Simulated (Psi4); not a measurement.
**UHF/aug-cc-pVQZ (density fitting, sweep point 3) run of C2H5BN (SMILES B[N]C=C)**

What is the vertical ionisation energy of C2H5BN at UHF/aug-cc-pVQZ (density fitting, sweep point 3)? 

The results are computed with Psi4 1.11.

## 1. Starting point

C2H5BN: 9 atoms, total charge 0, spin state doublet. SMILES: `B[N]C=C`. Geometry: relaxed at PBE0-D4/def2-TZVP.

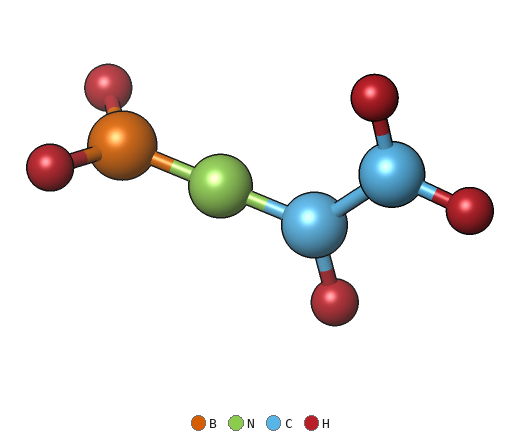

The structure, seen from a chosen angle (boron orange, nitrogen green, carbon blue, hydrogen red).

## 2. A single-point energy at UHF/aug-cc-pVQZ (density fitting, sweep point 3)

c2h5bn.inp

```
memory 1600 MB

molecule m {
  0 2
  B     -0.864600     1.674800    -0.110400
  N     -0.486400     0.387700    -0.106200
  C     -0.126200    -0.844400    -0.102100
  C      1.161000    -1.270600     0.212300
  H     -1.300900     2.164000     0.896800
  H     -0.758900     2.316900    -1.120700
  H     -0.871400    -1.601800    -0.359600
  H      1.410600    -2.323300     0.200400
  H      1.925400    -0.549500     0.472300
  symmetry c1
}

set {
  reference uhf
  puream true
  scf_type df
  maxiter 100
}

energy('hf/aug-cc-pVQZ')
print_variables()
```

On the command line:

```
psi4 c2h5bn.inp c2h5bn.out -n 1
```

c2h5bn.out:

```text
[...]
  Running in c1 symmetry.
[...]
  Nuclear repulsion =   97.116740913893381
[...]
  Multiplicity = 2
[...]
  Nalpha       = 15
  Nbeta        = 14
[...]
    Number of basis functions: 550
[...]
   @DF-UHF iter   1:  -157.65979736106499   -1.01285e+00   8.34258e-04 DIIS/ADIIS
[...]
   @DF-UHF iter  12:  -157.81860274597349   -4.25614e-07   2.34969e-07 DIIS
[...]
   @S^2 Observed:                9.569780337E-01
[...]
    Orbital Energies [Eh]
    ---------------------
    Alpha Occupied:
       1A    -15.582955     2A    -11.281401     3A    -11.258257
       4A     -7.585385     5A     -1.247863     6A     -1.028879
       7A     -0.849309     8A     -0.719846     9A     -0.651851
      10A     -0.600699    11A     -0.588821    12A     -0.565793
      13A     -0.462583    14A     -0.433112    15A     -0.379676
    Alpha Virtual:
      16A      0.023906    17A      0.032726    18A      0.034251
      19A      0.037456    20A      0.046973    21A      0.050365
      22A      0.059966    23A      0.075651    24A      0.084557
      25A      0.092246    26A      0.096453    27A      0.099651
[...]
  @DF-UHF Final Energy:  -157.81860274597349
   => Energetics <=
    Nuclear Repulsion Energy =             97.1167409138933806
    One-Electron Energy =                -404.1169560319198126
    Two-Electron Energy =                 149.1816123720529106
    Total Energy =                       -157.8186027459734930
  UHF NO Occupations:
  HONO-2 :   13  A 1.9960042
  HONO-1 :   14  A 1.9035629
  HONO-0 :   15  A 1.0000000
  LUNO+0 :   16  A 0.0964371
  LUNO+1 :   17  A 0.0039958
[...]
 Multipole Moments:
 ------------------------------------------------------------------------------------
     Multipole            Electronic (a.u.)      Nuclear  (a.u.)        Total (a.u.)
 ------------------------------------------------------------------------------------
 L = 1.  Multiply by 2.5417464519 to convert [e a0] to [Debye]
 Dipole X            :         -1.0876988            1.4472987            0.3595999
 Dipole Y            :          0.6888915           -1.4884347           -0.7995432
 Dipole Z            :         -0.2417456            0.2782714            0.0365258
 Magnitude           :                                                    0.8774483
[...]
```

It took 2 min on 1 thread of Intel Xeon Platinum 8488C (Sapphire Rapids), shared host; peak memory 1.4 GiB.

## 3. The singlet cation at the same level

c2h5bn.in

```
memory 1.6 GB

molecule molecule1 {
  1 1
  B     -0.864600     1.674800    -0.110400
  N     -0.486400     0.387700    -0.106200
  C     -0.126200    -0.844400    -0.102100
  C      1.161000    -1.270600     0.212300
  H     -1.300900     2.164000     0.896800
  H     -0.758900     2.316900    -1.120700
  H     -0.871400    -1.601800    -0.359600
  H      1.410600    -2.323300     0.200400
  H      1.925400    -0.549500     0.472300
  symmetry c1
}

set basis aug-cc-pVQZ
set reference rhf
set puream true
set scf_type df

e, wfn = energy("scf", return_wfn=True)
```

On the command line:

```
psi4 -i c2h5bn.in -o c2h5bn.out -n 1
```

c2h5bn.out:

```text
[...]
  Running in c1 symmetry.
[...]
  Nuclear repulsion =   97.116740913893381
[...]
  Multiplicity = 1
[...]
  Nalpha       = 14
  Nbeta        = 14
[...]
    Number of basis functions: 550
[...]
   @DF-RHF iter   1:  -157.40078256135536   -7.53832e-01   5.79076e-04 DIIS/ADIIS
[...]
   @DF-RHF iter   8:  -157.49781182767362   -2.86254e-07   4.05318e-07 DIIS
[...]
    Orbital Energies [Eh]
    ---------------------
    Doubly Occupied:
       1A    -15.862042     2A    -11.583685     3A    -11.522626
       4A     -7.804017     5A     -1.476883     6A     -1.269817
       7A     -1.098300     8A     -0.968939     9A     -0.918114
      10A     -0.836898    11A     -0.775607    12A     -0.758008
      13A     -0.674719    14A     -0.640799
[...]
  @DF-RHF Final Energy:  -157.49781182767362
   => Energetics <=
    Nuclear Repulsion Energy =             97.1167409138933806
    One-Electron Energy =                -396.8486526005162887
    Two-Electron Energy =                 142.2340998589492642
    Total Energy =                       -157.4978118276736154
[...]
 Multipole Moments:
 ------------------------------------------------------------------------------------
     Multipole            Electronic (a.u.)      Nuclear  (a.u.)        Total (a.u.)
 ------------------------------------------------------------------------------------
 L = 1.  Multiply by 2.5417464519 to convert [e a0] to [Debye]
 Dipole X            :         -0.4070870            1.4472987            1.0402117
 Dipole Y            :          0.4239130           -1.4884347           -1.0645217
 Dipole Z            :         -0.0784307            0.2782714            0.1998407
 Magnitude           :                                                    1.5017267
[...]
```

Wall time 49 s (1 thread of Intel Xeon Platinum 8488C (Sapphire Rapids), shared host); peak memory 1.4 GiB.

## 4. Outcome

Level: UHF/aug-cc-pVQZ (density fitting, sweep point 3).

```
                                          quantity          value
                      doublet C2H5BN: total energy  -157.81860 Eh
                     doublet C2H5BN: dipole moment         2.23 D
doublet C2H5BN: HOMO energy (highest over α and β)      -10.33 eV
 doublet C2H5BN: LUMO energy (lowest over α and β)        0.65 eV
                              doublet C2H5BN: ⟨S²⟩          0.957
                      singlet cation: total energy  -157.49781 Eh
                       singlet cation: HOMO energy      -17.44 eV
                       singlet cation: LUMO energy       -6.95 eV
                     singlet cation: HOMO–LUMO gap       10.48 eV
vertical ionisation energy (to the singlet cation)       8.729 eV
```

Removing an electron at fixed nuclei costs 8.73 eV (201 kcal/mol). ⟨S²⟩ (doublet C2H5BN) is 0.96 where a pure doublet has 0.75: the reference is spin-contaminated.
